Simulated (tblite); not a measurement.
**C6H9FOSi: geometry relaxation (part 3 of 4)**

Continued. System: C6H9FOSi. Method: GFN2-xTB geometry optimisation, gas phase (tblite 0.8.0). It belongs to a series of runs on one base structure; here: H on Si replaced by allyl.

Geometry of the input (Å):
```
C  2.0555  1.3171  -1.1850
C  2.0101  0.6051  -0.0646
C  1.7526  -0.8838  -0.0048
Si 0.1639  -1.3660  0.8793
C  -1.3316  -0.7305  0.0283
F  -1.8441  -1.5012  -0.9717
C  -1.9210  0.4406  0.3044
C  -3.1052  0.8760  -0.4411
O  -3.6560  1.9339  -0.1929
H  1.8594  0.8715  -2.1522
H  2.2607  2.3824  -1.1609
H  2.2207  1.0994  0.8913
H  1.7029  -1.2939  -1.0125
H  2.5944  -1.3643  0.4904
H  0.0870  -2.8462  0.9823
H  0.1945  -0.8412  2.2898
H  -1.5770  1.1186  1.0844
H  -3.4756  0.1888  -1.2362
```

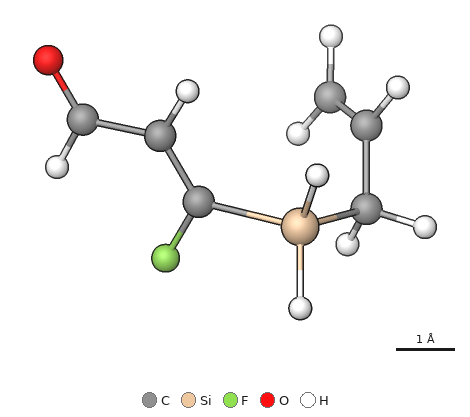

Figure 1. The geometry at step 61 of the log (ball-and-stick view, seen at a tilt).

### Trajectory as extended XYZ, continued
```
18
Properties=species:S:1:pos:R:3:forces:R:3 step=49 energy=-758.33590
C     1.8818    1.2966   -1.1449   -0.0320   0.0020   0.0140
C     1.9898    0.5486   -0.0624    0.0240   0.0080  -0.0020
C     1.8004   -0.9302   -0.0185   -0.0010  -0.0160  -0.0070
Si    0.2353   -1.4007    0.9706   -0.0550   0.0280   0.0050
C    -1.2576   -0.6789    0.0307   -0.0150  -0.0050   0.0270
F    -1.6788   -1.4575   -0.9890   -0.0020   0.0150   0.0060
C    -1.9024    0.4669    0.2756    0.0000   0.0030  -0.0090
C    -3.0607    0.9406   -0.4785    0.0230  -0.0090  -0.0050
O    -3.6451    1.9720   -0.2583    0.0220  -0.0390  -0.0130
H     1.6505    0.8777   -2.1107   -0.0090  -0.0090   0.0110
H     2.0212    2.3629   -1.1058    0.0050   0.0070  -0.0430
H     2.2282    1.0113    0.8860    0.0040  -0.0090   0.0290
H     1.7309   -1.3314   -1.0302    0.0100   0.0210  -0.0430
H     2.6686   -1.3906    0.4553    0.0020  -0.0140   0.0260
H     0.0378   -2.8507    1.0156    0.0290   0.0220   0.0000
H     0.2286   -0.7783    2.2950    0.0110  -0.0210   0.0100
H    -1.5576    1.0905    1.0868   -0.0090  -0.0260  -0.0150
H    -3.3796    0.2576   -1.2888   -0.0080   0.0410   0.0110
18
Properties=species:S:1:pos:R:3:forces:R:3 step=51 energy=-758.33738
C     1.8436    1.2940   -1.1387   -0.0190   0.0130   0.0020
C     1.9916    0.5439   -0.0618   -0.0290   0.0620  -0.0380
C     1.7991   -0.9336   -0.0161    0.0250  -0.0100   0.0060
Si    0.2385   -1.4000    0.9802   -0.0810   0.0200   0.0210
C    -1.2472   -0.6791    0.0275    0.0260  -0.0410   0.0550
F    -1.6539   -1.4532   -1.0002   -0.0180   0.0090  -0.0140
C    -1.8930    0.4652    0.2723    0.0170   0.0010   0.0050
C    -3.0398    0.9486   -0.4899   -0.0030   0.0280  -0.0060
O    -3.6225    1.9801   -0.2638    0.0120  -0.0520  -0.0330
H     1.5868    0.8788   -2.1003   -0.0130  -0.0270   0.0390
H     1.9764    2.3615   -1.1049    0.0210   0.0030  -0.0210
H     2.2554    1.0049    0.8811    0.0020  -0.0110   0.0110
H     1.7248   -1.3371   -1.0261    0.0010   0.0210  -0.0520
H     2.6681   -1.3917    0.4545    0.0430  -0.0540   0.0450
H     0.0422   -2.8503    1.0259    0.0280   0.0210   0.0010
H     0.2255   -0.7806    2.3079    0.0170  -0.0260  -0.0300
H    -1.5535    1.0789    1.0928   -0.0170  -0.0030  -0.0060
H    -3.3509    0.2759   -1.3118   -0.0100   0.0460   0.0150
18
Properties=species:S:1:pos:R:3:forces:R:3 step=52 energy=-758.33824
C     1.8239    1.2933   -1.1355   -0.0070   0.0190  -0.0050
C     1.9927    0.5427   -0.0619   -0.0520   0.0550  -0.0310
C     1.7983   -0.9349   -0.0149    0.0340   0.0020   0.0100
Si    0.2380   -1.3987    0.9853   -0.0370   0.0030   0.0130
C    -1.2426   -0.6805    0.0265    0.0240  -0.0480   0.0490
F    -1.6423   -1.4510   -1.0060   -0.0210   0.0040  -0.0200
C    -1.8880    0.4637    0.2706    0.0190  -0.0010   0.0100
C    -3.0284    0.9526   -0.4958   -0.0130   0.0360  -0.0090
O    -3.6105    1.9837   -0.2669   -0.0040  -0.0250  -0.0290
H     1.5542    0.8782   -2.0937   -0.0190  -0.0340   0.0460
H     1.9547    2.3613   -1.1062    0.0260   0.0020  -0.0080
H     2.2705    1.0017    0.8785   -0.0020  -0.0100  -0.0090
H     1.7213   -1.3386   -1.0252    0.0000   0.0220  -0.0290
H     2.6673   -1.3932    0.4558    0.0400  -0.0580   0.0350
H     0.0465   -2.8492    1.0310    0.0210   0.0100   0.0010
H     0.2242   -0.7836    2.3147    0.0160  -0.0180  -0.0350
H    -1.5520    1.0722    1.0956   -0.0160   0.0140   0.0080
H    -3.3365    0.2867   -1.3234   -0.0090   0.0260   0.0020
18
Properties=species:S:1:pos:R:3:forces:R:3 step=54 energy=-758.33935
C     1.7997    1.2937   -1.1319    0.0050   0.0030   0.0000
C     1.9913    0.5424   -0.0627   -0.0360  -0.0010   0.0130
C     1.7990   -0.9368   -0.0130    0.0200   0.0120   0.0040
Si    0.2369   -1.3980    0.9911    0.0600  -0.0240  -0.0210
C    -1.2369   -0.6834    0.0264   -0.0250  -0.0140   0.0060
F    -1.6296   -1.4469   -1.0144   -0.0110   0.0030   0.0000
C    -1.8805    0.4621    0.2692    0.0010   0.0010   0.0040
C    -3.0143    0.9578   -0.5031   -0.0010   0.0100  -0.0090
O    -3.5971    1.9872   -0.2723   -0.0200   0.0320  -0.0050
H     1.5140    0.8757   -2.0837   -0.0280  -0.0310   0.0280
H     1.9295    2.3617   -1.1073    0.0250   0.0050   0.0000
H     2.2873    0.9975    0.8744   -0.0090   0.0040  -0.0230
H     1.7176   -1.3396   -1.0249    0.0100   0.0230   0.0230
H     2.6680   -1.3979    0.4589    0.0000  -0.0200  -0.0060
H     0.0517   -2.8479    1.0383    0.0110  -0.0180   0.0020
H     0.2246   -0.7872    2.3206    0.0100   0.0050  -0.0130
H    -1.5509    1.0660    1.0996   -0.0110   0.0190   0.0170
H    -3.3191    0.2999   -1.3369   -0.0010  -0.0080  -0.0200
18
Properties=species:S:1:pos:R:3:forces:R:3 step=56 energy=-758.34016
C     1.7795    1.2941   -1.1289    0.0020  -0.0130   0.0060
C     1.9873    0.5423   -0.0632    0.0160  -0.0300   0.0350
C     1.8011   -0.9378   -0.0107   -0.0070   0.0030   0.0010
Si    0.2403   -1.3998    0.9948    0.0380  -0.0220  -0.0300
C    -1.2328   -0.6866    0.0272   -0.0370   0.0290  -0.0110
F    -1.6193   -1.4436   -1.0214   -0.0040   0.0070   0.0230
C    -1.8743    0.4610    0.2685   -0.0230   0.0080  -0.0020
C    -3.0029    0.9634   -0.5096    0.0090  -0.0150  -0.0030
O    -3.5871    1.9919   -0.2775   -0.0020   0.0250   0.0010
H     1.4775    0.8721   -2.0735   -0.0280  -0.0150   0.0070
H     1.9107    2.3621   -1.1070    0.0150  -0.0060  -0.0040
H     2.3007    0.9949    0.8685   -0.0100   0.0270  -0.0010
H     1.7147   -1.3398   -1.0225    0.0200   0.0100   0.0210
H     2.6696   -1.4023    0.4606   -0.0120   0.0210  -0.0310
H     0.0560   -2.8489    1.0445    0.0110  -0.0360   0.0000
H     0.2246   -0.7894    2.3236    0.0120   0.0130  -0.0030
H    -1.5506    1.0620    1.1041   -0.0110   0.0010   0.0020
H    -3.3038    0.3105   -1.3492    0.0100  -0.0060  -0.0110
18
Properties=species:S:1:pos:R:3:forces:R:3 step=58 energy=-758.34073
C     1.7643    1.2930   -1.1253   -0.0070   0.0210  -0.0340
C     1.9856    0.5428   -0.0623    0.0480  -0.0370   0.0470
C     1.8020   -0.9366   -0.0085   -0.0180  -0.0080   0.0050
Si    0.2452   -1.4024    0.9961   -0.0690  -0.0060   0.0040
C    -1.2325   -0.6897    0.0286    0.0180   0.0350   0.0090
F    -1.6126   -1.4430   -1.0243   -0.0150  -0.0030   0.0130
C    -1.8721    0.4596    0.2678   -0.0240   0.0070   0.0050
C    -2.9944    0.9689   -0.5154   -0.0110  -0.0010   0.0020
O    -3.5782    1.9978   -0.2815    0.0250  -0.0160  -0.0090
H     1.4453    0.8662   -2.0620   -0.0230   0.0020  -0.0110
H     1.9001    2.3613   -1.1095   -0.0010  -0.0350  -0.0040
H     2.3131    0.9959    0.8625    0.0060   0.0420   0.0480
H     1.7131   -1.3368   -1.0192    0.0180  -0.0120  -0.0250
H     2.6691   -1.4041    0.4604    0.0200   0.0310  -0.0210
H     0.0635   -2.8520    1.0479    0.0120  -0.0310  -0.0050
H     0.2232   -0.7926    2.3264    0.0190   0.0060  -0.0230
H    -1.5520    1.0570    1.1078   -0.0130  -0.0020  -0.0050
H    -3.2915    0.3209   -1.3609    0.0160   0.0050   0.0020
18
Properties=species:S:1:pos:R:3:forces:R:3 step=60 energy=-758.34169
C     1.7344    1.2897   -1.1193    0.0120  -0.0540   0.0490
C     1.9847    0.5384   -0.0604   -0.0020   0.0680  -0.0570
C     1.8034   -0.9410   -0.0063   -0.0070  -0.0030  -0.0020
Si    0.2477   -1.4061    1.0002   -0.0680  -0.0050   0.0170
C    -1.2245   -0.6868    0.0279    0.0370  -0.0100   0.0090
F    -1.5955   -1.4357   -1.0317   -0.0190   0.0000   0.0090
C    -1.8659    0.4611    0.2669   -0.0040  -0.0010   0.0180
C    -2.9791    0.9753   -0.5244   -0.0190   0.0170   0.0010
O    -3.5631    2.0039   -0.2893    0.0120  -0.0140  -0.0180
H     1.3934    0.8641   -2.0501   -0.0010   0.0040   0.0340
H     1.8676    2.3583   -1.1061    0.0000  -0.0330   0.0020
H     2.3279    0.9939    0.8590    0.0020   0.0150   0.0030
H     1.7127   -1.3413   -1.0168    0.0090  -0.0080  -0.0280
H     2.6737   -1.4062    0.4573    0.0280   0.0150   0.0010
H     0.0660   -2.8567    1.0572    0.0090  -0.0040  -0.0110
H     0.2276   -0.7909    2.3287    0.0160  -0.0020  -0.0300
H    -1.5519    1.0528    1.1130   -0.0180   0.0080  -0.0010
H    -3.2679    0.3334   -1.3775    0.0130   0.0070   0.0050
18
Properties=species:S:1:pos:R:3:forces:R:3 step=61 energy=-758.34226
C     1.7238    1.2874   -1.1159    0.0090  -0.0500   0.0410
C     1.9850    0.5375   -0.0588   -0.0230   0.0640  -0.0520
C     1.8039   -0.9424   -0.0055    0.0020  -0.0010  -0.0050
Si    0.2472   -1.4087    1.0006   -0.0280  -0.0050   0.0160
C    -1.2224   -0.6851    0.0284    0.0290  -0.0290   0.0060
F    -1.5912   -1.4327   -1.0328   -0.0210  -0.0020  -0.0010
C    -1.8651    0.4618    0.2673    0.0090  -0.0090   0.0210
C    -2.9740    0.9779   -0.5280   -0.0140   0.0190   0.0000
O    -3.5572    2.0068   -0.2935   -0.0030   0.0000  -0.0180
H     1.3724    0.8607   -2.0425    0.0090   0.0030   0.0320
H     1.8572    2.3556   -1.1057   -0.0020  -0.0180   0.0030
H     2.3328    0.9956    0.8581    0.0070  -0.0060  -0.0110
H     1.7144   -1.3416   -1.0169    0.0000  -0.0010  -0.0190
H     2.6762   -1.4065    0.4551    0.0200   0.0080   0.0140
H     0.0693   -2.8603    1.0602    0.0020   0.0130  -0.0150
H     0.2318   -0.7904    2.3273    0.0090  -0.0030  -0.0200
H    -1.5542    1.0521    1.1150   -0.0140   0.0160   0.0090
H    -3.2584    0.3387   -1.3840    0.0060   0.0010  -0.0020
18
Properties=species:S:1:pos:R:3:forces:R:3 step=63 energy=-758.34268
C     1.7078    1.2845   -1.1111   -0.0020  -0.0100   0.0080
C     1.9839    0.5374   -0.0573   -0.0120   0.0030  -0.0030
C     1.8051   -0.9435   -0.0043    0.0020   0.0000  -0.0030
Si    0.2478   -1.4117    1.0019    0.0140   0.0000  -0.0020
C    -1.2192   -0.6855    0.0292   -0.0050  -0.0090   0.0000
F    -1.5857   -1.4295   -1.0355   -0.0150  -0.0020   0.0020
C    -1.8629    0.4615    0.2682    0.0020  -0.0050   0.0100
C    -2.9660    0.9827   -0.5335    0.0070  -0.0020   0.0020
O    -3.5488    2.0119   -0.2998   -0.0020   0.0030  -0.0130
H     1.3415    0.8545   -2.0296    0.0110   0.0040   0.0050
H     1.8420    2.3524   -1.1059   -0.0090  -0.0070   0.0010
H     2.3422    0.9968    0.8549    0.0130  -0.0140  -0.0100
H     1.7152   -1.3409   -1.0169   -0.0020   0.0010  -0.0020
H     2.6789   -1.4080    0.4541    0.0040   0.0190   0.0110
H     0.0754   -2.8635    1.0638   -0.0080   0.0080  -0.0180
H     0.2369   -0.7914    2.3262    0.0020   0.0050   0.0040
H    -1.5579    1.0509    1.1186   -0.0050   0.0060   0.0090
H    -3.2448    0.3476   -1.3945    0.0060   0.0000   0.0010
18
Properties=species:S:1:pos:R:3:forces:R:3 step=65 energy=-758.34285
C     1.6942    1.2828   -1.1076   -0.0040   0.0070  -0.0080
C     1.9822    0.5363   -0.0572    0.0020  -0.0190   0.0140
C     1.8060   -0.9449   -0.0038    0.0020   0.0010  -0.0010
Si    0.2498   -1.4130    1.0038    0.0070   0.0080  -0.0110
C    -1.2157   -0.6861    0.0291   -0.0210   0.0110   0.0050
F    -1.5800   -1.4272   -1.0388   -0.0080   0.0030   0.0110
C    -1.8598    0.4608    0.2690   -0.0090   0.0050  -0.0010
C    -2.9587    0.9860   -0.5372    0.0100  -0.0120   0.0000
O    -3.5421    2.0152   -0.3048    0.0090  -0.0040  -0.0050
H     1.3189    0.8521   -2.0218    0.0050  -0.0010  -0.0060
H     1.8271    2.3506   -1.1045   -0.0080   0.0030   0.0030
H     2.3508    0.9949    0.8511    0.0100  -0.0090  -0.0070
H     1.7142   -1.3421   -1.0164    0.0040  -0.0010   0.0060
H     2.6810   -1.4076    0.4546    0.0000   0.0170   0.0010
H     0.0771   -2.8639    1.0661   -0.0090  -0.0060  -0.0160
H     0.2391   -0.7914    2.3271    0.0010   0.0070   0.0100
H    -1.5592    1.0498    1.1218   -0.0010  -0.0090   0.0010
H    -3.2334    0.3540   -1.4020    0.0090  -0.0020   0.0040
18
Properties=species:S:1:pos:R:3:forces:R:3 step=66 energy=-758.34295
C     1.6877    1.2817   -1.1058    0.0000   0.0190  -0.0080
C     1.9812    0.5352   -0.0571    0.0040  -0.0190   0.0090
C     1.8067   -0.9460   -0.0038    0.0030   0.0020   0.0010
Si    0.2511   -1.4133    1.0045   -0.0030   0.0090  -0.0080
C    -1.2141   -0.6858    0.0290   -0.0210   0.0140   0.0100
F    -1.5775   -1.4258   -1.0400   -0.0050   0.0050   0.0140
C    -1.8586    0.4608    0.2696   -0.0100   0.0080  -0.0040
C    -2.9553    0.9871   -0.5388    0.0060  -0.0090  -0.0030
O    -3.5392    2.0163   -0.3075    0.0130  -0.0040   0.0000
H     1.3098    0.8516   -2.0187   -0.0030  -0.0090  -0.0160
H     1.8191    2.3495   -1.1030   -0.0050   0.0090   0.0050
H     2.3543    0.9932    0.8493    0.0090  -0.0030   0.0010
H     1.7140   -1.3434   -1.0164    0.0090  -0.0030   0.0090
H     2.6825   -1.4065    0.4548    0.0010   0.0070  -0.0020
H     0.0765   -2.8640    1.0665   -0.0080  -0.0080  -0.0150
H     0.2407   -0.7905    2.3274    0.0010   0.0040   0.0060
H    -1.5599    1.0497    1.1233    0.0020  -0.0140   0.0000
H    -3.2279    0.3564   -1.4049    0.0090  -0.0070   0.0010
18
Properties=species:S:1:pos:R:3:forces:R:3 step=68 energy=-758.34310
C     1.6793    1.2805   -1.1037   -0.0020   0.0180  -0.0140
C     1.9799    0.5336   -0.0572    0.0090   0.0000  -0.0040
C     1.8075   -0.9472   -0.0036    0.0010   0.0010   0.0050
Si    0.2522   -1.4136    1.0051   -0.0130   0.0020   0.0050
C    -1.2128   -0.6852    0.0296   -0.0040   0.0000   0.0160
F    -1.5750   -1.4239   -1.0406   -0.0050   0.0020   0.0090
C    -1.8573    0.4610    0.2706   -0.0030   0.0040   0.0000
C    -2.9503    0.9881   -0.5410   -0.0060   0.0050  -0.0060
O    -3.5342    2.0176   -0.3113    0.0060   0.0040   0.0020
H     1.2974    0.8512   -2.0155   -0.0050  -0.0110  -0.0060
H     1.8089    2.3483   -1.1008   -0.0010   0.0160   0.0060
H     2.3603    0.9909    0.8465    0.0010   0.0020   0.0030
H     1.7140   -1.3455   -1.0155    0.0130  -0.0050   0.0060
H     2.6850   -1.4036    0.4551    0.0020  -0.0120  -0.0010
H     0.0750   -2.8646    1.0656   -0.0040   0.0030  -0.0110
H     0.2418   -0.7891    2.3281    0.0020  -0.0050  -0.0060
H    -1.5606    1.0484    1.1256    0.0040  -0.0080   0.0050
H    -3.2196    0.3591   -1.4088    0.0060  -0.0150  -0.0070
18
Properties=species:S:1:pos:R:3:forces:R:3 step=70 energy=-758.34324
C     1.6780    1.2809   -1.1039   -0.0020   0.0010  -0.0020
C     1.9800    0.5338   -0.0575    0.0110   0.0120  -0.0110
C     1.8078   -0.9468   -0.0030   -0.0010  -0.0010   0.0030
Si    0.2513   -1.4135    1.0050    0.0020  -0.0070   0.0070
C    -1.2148   -0.6854    0.0317    0.0080  -0.0120   0.0040
F    -1.5772   -1.4233   -1.0387   -0.0040  -0.0080   0.0020
C    -1.8582    0.4614    0.2714    0.0050  -0.0040   0.0090
C    -2.9493    0.9882   -0.5420   -0.0040   0.0100  -0.0010
O    -3.5320    2.0183   -0.3129   -0.0080   0.0100  -0.0090
H     1.2947    0.8499   -2.0147   -0.0020   0.0030   0.0020
H     1.8074    2.3489   -1.1004   -0.0020   0.0070  -0.0020
H     2.3631    0.9905    0.8453   -0.0040   0.0060   0.0020
H     1.7155   -1.3457   -1.0147    0.0070  -0.0070   0.0010
H     2.6859   -1.4022    0.4556   -0.0030  -0.0150   0.0050
H     0.0745   -2.8651    1.0623   -0.0040   0.0120  -0.0080
H     0.2423   -0.7890    2.3281    0.0010  -0.0080  -0.0070
H    -1.5612    1.0470    1.1271    0.0010   0.0070   0.0100
H    -3.2166    0.3584   -1.4102    0.0010  -0.0060  -0.0040
18
Properties=species:S:1:pos:R:3:forces:R:3 step=72 energy=-758.34334
C     1.6749    1.2812   -1.1035    0.0000  -0.0040   0.0030
C     1.9807    0.5344   -0.0581    0.0100   0.0010   0.0010
C     1.8081   -0.9465   -0.0024    0.0040   0.0000  -0.0030
Si    0.2512   -1.4139    1.0052    0.0110  -0.0010  -0.0060
C    -1.2158   -0.6862    0.0335    0.0010   0.0000  -0.0040
F    -1.5787   -1.4232   -1.0375    0.0000  -0.0100   0.0040
C    -1.8585    0.4612    0.2726    0.0000  -0.0020   0.0060
C    -2.9475    0.9893   -0.5436    0.0040   0.0010   0.0040
O    -3.5297    2.0201   -0.3157   -0.0060   0.0000  -0.0150
H     1.2887    0.8478   -2.0120   -0.0030   0.0140  -0.0030
H     1.8039    2.3495   -1.1005   -0.0040  -0.0020  -0.0070
H     2.3667    0.9905    0.8438   -0.0040   0.0100   0.0020
H     1.7172   -1.3459   -1.0140    0.0020  -0.0070   0.0010
H     2.6862   -1.4022    0.4565   -0.0080  -0.0090   0.0060
H     0.0750   -2.8650    1.0595   -0.0040   0.0000  -0.0050
H     0.2436   -0.7899    2.3279   -0.0010  -0.0060   0.0030
H    -1.5623    1.0461    1.1293   -0.0010   0.0060   0.0040
H    -3.2124    0.3590   -1.4127   -0.0010   0.0080   0.0070
18
Properties=species:S:1:pos:R:3:forces:R:3 step=74 energy=-758.34344
C     1.6709    1.2812   -1.1025    0.0010   0.0030  -0.0050
C     1.9820    0.5346   -0.0588    0.0000  -0.0120   0.0150
C     1.8091   -0.9465   -0.0022    0.0100   0.0020  -0.0040
Si    0.2522   -1.4142    1.0051    0.0030   0.0080  -0.0120
C    -1.2161   -0.6868    0.0350   -0.0060   0.0130  -0.0020
F    -1.5795   -1.4237   -1.0361    0.0040  -0.0040   0.0080
C    -1.8585    0.4609    0.2745   -0.0060   0.0040  -0.0010
C    -2.9451    0.9906   -0.5448    0.0040  -0.0070   0.0050
O    -3.5276    2.0220   -0.3201    0.0050  -0.0070  -0.0090
H     1.2818    0.8472   -2.0093   -0.0040   0.0140  -0.0070
H     1.7987    2.3497   -1.1005   -0.0030  -0.0050  -0.0060
H     2.3697    0.9910    0.8423   -0.0010   0.0080  -0.0010
H     1.7192   -1.3474   -1.0134    0.0000  -0.0020   0.0020
H     2.6862   -1.4028    0.4579   -0.0040  -0.0040   0.0050
H     0.0744   -2.8647    1.0564   -0.0030  -0.0120  -0.0010
H     0.2450   -0.7910    2.3278    0.0000  -0.0050   0.0080
H    -1.5635    1.0458    1.1320   -0.0010  -0.0020  -0.0050
H    -3.2076    0.3601   -1.4148    0.0000   0.0090   0.0100
```

Cost: the GFN2-xTB geometry optimisation behind this (18 atoms in its input) needed 1 s of wall time on one thread of Arm Neoverse N1, with a peak memory of 0.18 GiB. The host was shared, so the time is rough.
